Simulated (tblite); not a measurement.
## Geometry relaxation, with input and output: C₄H₁₁GeNO

System: C₄H₁₁GeNO, SMILES C[C@@H]([GeH3])N(C)C=O.
Method: GFN2-xTB geometry optimisation, gas phase (tblite 0.8.0).

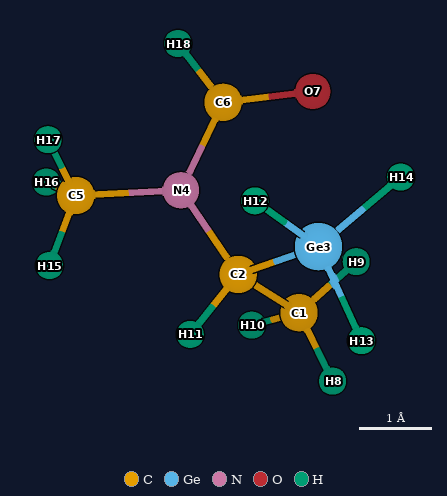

The starting structure (ball-and-stick view, seen at a tilt; atoms are numbered from 1 in the order of the input). Sticks mark near contacts. Bond lengths as drawn: C–C 1.53 Å, C–Ge 1.97 Å, C–H 1.08 to 1.12 Å, C–N 1.43 to 1.48 Å, C–O 1.26 Å and Ge–H 1.54 to 1.55 Å.

Results in brief:

```tsv
quantity	value
outcome	converged
total energy	−628.4369 eV
hardware	1 CPU thread, shared host
wall time	1.2 s
peak memory	0.18 GiB
```

The input:
```
{"job": {"xc": "GFN2-xTB", "basis": "xTB", "kind": "relax"}, "charge": 0, "multiplicity": 1}
C      0.313500    -1.416400    -1.178100
C      0.204000    -0.656800     0.141200
Ge     1.984700    -0.082800     0.765300
N     -0.728500     0.484100     0.054800
C     -1.933800     0.502900     0.903700
C     -0.522900     1.590800    -0.826700
O      0.499100     1.663100    -1.567800
H      0.902400    -2.339000    -1.035400
H      0.804500    -0.803500    -1.956200
H     -0.715800    -1.693900    -1.522300
H     -0.147700    -1.392700     0.909000
H      1.811100     0.774100     2.045300
H      2.829800    -1.326900     1.092900
H      2.699300     0.746700    -0.335900
H     -2.016000    -0.385700     1.544300
H     -2.836600     0.547900     0.260800
H     -1.912100     1.404800     1.554400
H     -1.243800     2.389700    -0.861000
```

The first line tells a small driver script what to run in tblite; the rest is the geometry in Å.

Launch command:
```bash
OMP_NUM_THREADS=1 python <driver script> task.json out
```

Output:
```
step      E/eV     max force
  0    -627.57470    4.355
  1    -627.80963    3.535
  2    -627.92683    1.077
  3    -627.99922    0.886
  4    -628.07472    0.641
  5    -628.09855    0.434
  6    -628.12235    0.351
  7    -628.12919    0.270
  8    -628.13699    0.201
  9    -628.14051    0.179
 10    -628.14468    0.173
 11    -628.14932    0.232
 12    -628.15509    0.248
 13    -628.16052    0.194
 14    -628.16542    0.187
 15    -628.17010    0.177
 16    -628.17495    0.227
 17    -628.17923    0.166
 18    -628.18238    0.136
 19    -628.18481    0.128
 20    -628.18718    0.172
 21    -628.18971    0.180
 22    -628.19240    0.131
 23    -628.19516    0.126
 24    -628.19830    0.136
 25    -628.20244    0.227
 26    -628.20835    0.253
 27    -628.21722    0.249
 28    -628.23053    0.341
 29    -628.24762    0.384
 30    -628.26632    0.322
 31    -628.28516    0.317
 32    -628.29581    0.446
 33    -628.30222    0.363
 34    -628.31081    0.182
 35    -628.31683    0.170
 36    -628.32319    0.176
 37    -628.32896    0.196
 38    -628.33434    0.190
 39    -628.33890    0.158
 40    -628.34301    0.144
 41    -628.34629    0.178
 42    -628.34956    0.195
 43    -628.35250    0.142
 44    -628.35545    0.115
 45    -628.35830    0.115
 46    -628.36094    0.156
 47    -628.36343    0.175
 48    -628.36584    0.139
 49    -628.36815    0.109
 50    -628.37037    0.112
 51    -628.37267    0.114
 52    -628.37517    0.125
 53    -628.37744    0.109
 54    -628.37908    0.101
 55    -628.38021    0.089
 56    -628.38131    0.097
 57    -628.38289    0.101
 58    -628.38465    0.100
 59    -628.38594    0.076
 60    -628.38673    0.069
 61    -628.38732    0.077
 62    -628.38798    0.074
 63    -628.38871    0.069
 64    -628.38932    0.056
 65    -628.38980    0.050
 66    -628.39027    0.054
 67    -628.39081    0.055
 68    -628.39136    0.055
 69    -628.39184    0.049
 70    -628.39226    0.051
 71    -628.39269    0.064
 72    -628.39328    0.065
 73    -628.39408    0.084
 74    -628.39490    0.080
 75    -628.39563    0.075
 76    -628.39632    0.057
 77    -628.39700    0.073
 78    -628.39771    0.092
 79    -628.39851    0.090
 80    -628.39945    0.087
 81    -628.40061    0.092
 82    -628.40205    0.130
 83    -628.40387    0.144
 84    -628.40574    0.103
 85    -628.40766    0.149
 86    -628.40925    0.095
 87    -628.41127    0.113
 88    -628.41249    0.084
 89    -628.41354    0.105
 90    -628.41450    0.081
 91    -628.41565    0.114
 92    -628.41669    0.106
 93    -628.41749    0.087
 94    -628.41809    0.068
 95    -628.41868    0.064
 96    -628.41932    0.062
 97    -628.41993    0.069
 98    -628.42068    0.063
 99    -628.42125    0.047
100    -628.42161    0.045
101    -628.42192    0.040
102    -628.42231    0.047
103    -628.42280    0.056
104    -628.42326    0.044
105    -628.42357    0.039
106    -628.42376    0.034
107    -628.42394    0.029
108    -628.42415    0.030
109    -628.42438    0.027
110    -628.42456    0.031
111    -628.42473    0.034
112    -628.42492    0.035
113    -628.42518    0.034
114    -628.42554    0.047
115    -628.42595    0.050
116    -628.42632    0.042
117    -628.42668    0.045
118    -628.42701    0.042
119    -628.42738    0.035
120    -628.42763    0.028
121    -628.42787    0.025
122    -628.42806    0.026
123    -628.42824    0.028
124    -628.42841    0.031
125    -628.42860    0.028
126    -628.42879    0.033
127    -628.42894    0.035
128    -628.42907    0.030
129    -628.42920    0.025
130    -628.42936    0.024
131    -628.42948    0.027
132    -628.42959    0.021
133    -628.42971    0.028
134    -628.42981    0.024
135    -628.42991    0.031
136    -628.42999    0.027
137    -628.43006    0.020
138    -628.43014    0.026
139    -628.43025    0.034
140    -628.43040    0.048
141    -628.43061    0.049
142    -628.43089    0.050
143    -628.43125    0.065
144    -628.43167    0.068
145    -628.43206    0.056
146    -628.43231    0.047
147    -628.43248    0.044
148    -628.43267    0.041
149    -628.43292    0.057
150    -628.43319    0.048
151    -628.43341    0.031
152    -628.43356    0.045
153    -628.43376    0.056
154    -628.43409    0.075
155    -628.43455    0.070
156    -628.43489    0.048
157    -628.43513    0.028
158    -628.43531    0.043
159    -628.43555    0.027
160    -628.43572    0.026
161    -628.43584    0.028
162    -628.43595    0.030
163    -628.43607    0.032
164    -628.43618    0.025
165    -628.43627    0.024
166    -628.43635    0.021
167    -628.43644    0.016
168    -628.43649    0.017
169    -628.43656    0.016
170    -628.43662    0.016
171    -628.43669    0.018
172    -628.43673    0.018
173    -628.43676    0.013
174    -628.43678    0.014
175    -628.43679    0.012
176    -628.43681    0.009
177    -628.43683    0.009
178    -628.43684    0.007
179    -628.43685    0.007
180    -628.43685    0.005
181    -628.43686    0.006
182    -628.43686    0.005
183    -628.43687    0.005
184    -628.43687    0.004
185    -628.43687    0.004
186    -628.43687    0.005
187    -628.43688    0.004
188    -628.43688    0.004
189    -628.43688    0.004
190    -628.43688    0.004
191    -628.43688    0.004
192    -628.43688    0.003
```

Trajectory as extended XYZ (Å, eV, eV/Å), 6 of the 12 frames kept, from step=0 to step=192:
```
18
Properties=species:S:1:pos:R:3:forces:R:3 step=0 energy=-627.57470
C     0.3135   -1.4164   -1.1781   -0.5300  -0.1790  -0.4780
C     0.2040   -0.6568    0.1412   -0.3780   0.0290  -0.0340
Ge    1.9847   -0.0828    0.7653    0.8480   0.8090  -0.3120
N    -0.7285    0.4841    0.0548   -0.3910   1.7200  -0.9370
C    -1.9338    0.5029    0.9037    0.1600   0.4600  -0.4190
C    -0.5229    1.5908   -0.8267    3.3650  -2.7380  -0.3800
O     0.4991    1.6631   -1.5678   -2.7040  -0.3960   2.1980
H     0.9024   -2.3390   -1.0354   -0.2720   0.4230  -0.0430
H     0.8045   -0.8035   -1.9562   -0.3450  -0.2770   0.4420
H    -0.7158   -1.6939   -1.5223    0.8670   0.1470   0.1070
H    -0.1477   -1.3927    0.9090   -0.2400   0.7480  -0.4570
H     1.8111    0.7741    2.0453    0.1370  -0.3590  -0.4640
H     2.8298   -1.3269    1.0929   -0.2490   0.4220  -0.0480
H     2.6993    0.7467   -0.3359   -0.2430  -0.4920   0.7450
H    -2.0160   -0.3857    1.5443    0.2710   0.2800  -0.3440
H    -2.8366    0.5479    0.2608    0.3590   0.0040   0.3490
H    -1.9121    1.4048    1.5544   -0.0830  -0.5120  -0.3250
H    -1.2438    2.3897   -0.8610   -0.5700  -0.0890   0.3990
18
Properties=species:S:1:pos:R:3:forces:R:3 step=34 energy=-628.31081
C     0.1370   -1.4518   -1.1561    0.0270  -0.0160   0.0350
C     0.2271   -0.6224    0.1167   -0.1300   0.0000   0.0590
Ge    2.0550    0.0675    0.5344    0.1380   0.0840   0.0780
N    -0.7025    0.4873    0.0992   -0.0390   0.0800  -0.0240
C    -1.9953    0.4014    0.7325   -0.0840  -0.0580   0.0080
C    -0.3064    1.6136   -0.4853    0.0750   0.0400  -0.1570
O     0.8170    1.8026   -0.9178   -0.1060  -0.0560   0.0460
H     0.8325   -2.2827   -1.0545    0.0240  -0.0180  -0.1520
H     0.4066   -0.8571   -2.0274    0.0220  -0.0350   0.0650
H    -0.8655   -1.8557   -1.2993   -0.0190   0.0300  -0.0190
H    -0.0570   -1.2616    0.9549   -0.0210  -0.0520   0.1160
H     1.8396    1.1083    1.5971    0.1480   0.0100  -0.1050
H     2.6901   -1.0958    1.2790    0.0510   0.0110  -0.0210
H     3.0129    0.4583   -0.5382   -0.0860  -0.0570   0.0760
H    -2.0718   -0.5262    1.2918    0.0500  -0.1060  -0.0050
H    -2.8051    0.4226   -0.0001   -0.0160   0.0520  -0.0340
H    -2.1257    1.2231    1.4402   -0.0470   0.0430  -0.0740
H    -1.0971    2.3750   -0.5787    0.0140   0.0480   0.1100
18
Properties=species:S:1:pos:R:3:forces:R:3 step=69 energy=-628.39184
C     0.1221   -1.3962   -1.0461   -0.0210  -0.0220  -0.0150
C     0.2313   -0.5848    0.2403   -0.0060  -0.0080  -0.0280
Ge    2.1224    0.0489    0.4895    0.0050  -0.0120   0.0460
N    -0.7022    0.5237    0.2111    0.0190  -0.0030   0.0180
C    -2.0802    0.3225    0.5931    0.0060  -0.0030  -0.0010
C    -0.3013    1.6681   -0.3337    0.0210  -0.0010  -0.0220
O     0.8276    1.8765   -0.7377   -0.0260   0.0150   0.0150
H     0.8321   -2.2207   -1.0258   -0.0010  -0.0080   0.0190
H     0.3598   -0.7613   -1.8979    0.0020  -0.0120   0.0030
H    -0.8810   -1.8002   -1.1801   -0.0220  -0.0230  -0.0080
H    -0.0423   -1.2153    1.0928    0.0170   0.0130  -0.0140
H     2.2495    1.2389    1.3757    0.0260   0.0090   0.0320
H     2.7696   -1.0851    1.2765   -0.0220   0.0190  -0.0400
H     2.8898    0.1541   -0.7761    0.0110   0.0240  -0.0120
H    -2.1722   -0.6173    1.1331    0.0150   0.0080   0.0190
H    -2.7351    0.2838   -0.2814   -0.0110   0.0010  -0.0100
H    -2.4089    1.1335    1.2447   -0.0380   0.0040  -0.0120
H    -1.0897    2.4372   -0.3896    0.0240  -0.0020   0.0100
18
Properties=species:S:1:pos:R:3:forces:R:3 step=122 energy=-628.42806
C     0.0647   -1.4505   -0.9469    0.0080  -0.0090   0.0040
C     0.2371   -0.5329    0.2605    0.0030   0.0170   0.0040
Ge    2.1587    0.0562    0.3918    0.0000  -0.0160  -0.0210
N    -0.7002    0.5706    0.2113   -0.0010   0.0120  -0.0030
C    -2.0969    0.2910    0.4235   -0.0090  -0.0150  -0.0020
C    -0.2761    1.7836   -0.1212    0.0070   0.0150  -0.0020
O     0.8802    2.0788   -0.3548   -0.0080  -0.0080   0.0010
H     0.8253   -2.2281   -0.9152    0.0180  -0.0110   0.0020
H     0.1938   -0.8871   -1.8693   -0.0060   0.0140   0.0100
H    -0.9132   -1.9308   -0.9593   -0.0110   0.0060  -0.0100
H     0.0083   -1.1046    1.1694   -0.0020  -0.0010  -0.0130
H     2.4604    1.0297    1.4785   -0.0140   0.0060   0.0060
H     2.8103   -1.2450    0.8468    0.0150  -0.0100   0.0080
H     2.8066    0.3815   -0.9061    0.0000  -0.0040   0.0050
H    -2.2207   -0.3346    1.3092    0.0130   0.0110   0.0110
H    -2.5274   -0.2324   -0.4338   -0.0130  -0.0170  -0.0060
H    -2.6393    1.2238    0.5685   -0.0200  -0.0030   0.0130
H    -1.0804    2.5372   -0.1645    0.0200   0.0110  -0.0070
18
Properties=species:S:1:pos:R:3:forces:R:3 step=157 energy=-628.43513
C     0.0827   -1.3903   -1.0534    0.0060   0.0110   0.0140
C     0.2236   -0.5615    0.2203    0.0210   0.0040   0.0060
Ge    2.1363    0.0286    0.4520   -0.0030  -0.0200  -0.0060
N    -0.7041    0.5523    0.2085    0.0090   0.0030  -0.0040
C    -2.0798    0.2931    0.5426    0.0000  -0.0070  -0.0010
C    -0.2796    1.7381   -0.2117    0.0040   0.0080   0.0050
O     0.8677    1.9862   -0.5303    0.0080  -0.0020   0.0030
H     0.8163   -2.1947   -1.0428   -0.0180  -0.0010  -0.0060
H     0.2729   -0.7632   -1.9231    0.0100  -0.0140   0.0110
H    -0.9123   -1.8266   -1.1476    0.0240  -0.0110  -0.0010
H    -0.0368   -1.1833    1.0850   -0.0070  -0.0100  -0.0250
H     2.3290    1.0633    1.5079   -0.0070   0.0210  -0.0040
H     2.7791   -1.2259    1.0353   -0.0180   0.0090  -0.0200
H     2.8806    0.3054   -0.8048   -0.0190  -0.0050   0.0160
H    -2.1407   -0.1752    1.5282   -0.0050   0.0130  -0.0190
H    -2.5373   -0.3767   -0.1902   -0.0090  -0.0090   0.0180
H    -2.6412    1.2261    0.5585    0.0130   0.0040   0.0050
H    -1.0653    2.5104   -0.2459   -0.0090   0.0060   0.0080
18
Properties=species:S:1:pos:R:3:forces:R:3 step=192 energy=-628.43688
C     0.0973   -1.3816   -1.0821    0.0000  -0.0010   0.0000
C     0.2179   -0.5685    0.2033    0.0000  -0.0010   0.0000
Ge    2.1246    0.0218    0.4611    0.0010  -0.0020   0.0020
N    -0.7093    0.5460    0.1942    0.0010  -0.0010   0.0010
C    -2.0759    0.2963    0.5690    0.0010   0.0010   0.0000
C    -0.2817    1.7348   -0.2137    0.0000   0.0000   0.0010
O     0.8646    1.9786   -0.5394    0.0000   0.0010   0.0000
H     0.8119   -2.2023   -1.0580    0.0010   0.0010   0.0000
H     0.3266   -0.7526   -1.9401    0.0000   0.0000   0.0000
H    -0.9021   -1.7980   -1.2100    0.0000   0.0010   0.0000
H    -0.0569   -1.2038    1.0527   -0.0020   0.0000   0.0010
H     2.3022    1.0674    1.5097    0.0000   0.0000  -0.0010
H     2.7596   -1.2292    1.0547   -0.0010   0.0020  -0.0010
H     2.8775    0.2926   -0.7899    0.0000   0.0010  -0.0010
H    -2.1213   -0.0768    1.5954    0.0000  -0.0010   0.0000
H    -2.5283   -0.4483   -0.0900    0.0000  -0.0010   0.0000
H    -2.6518    1.2182    0.5034    0.0000   0.0010   0.0000
H    -1.0637    2.5119   -0.2321    0.0000   0.0000   0.0000
```

Hardware: one thread of Arm Neoverse V1. The machine was shared with other jobs.
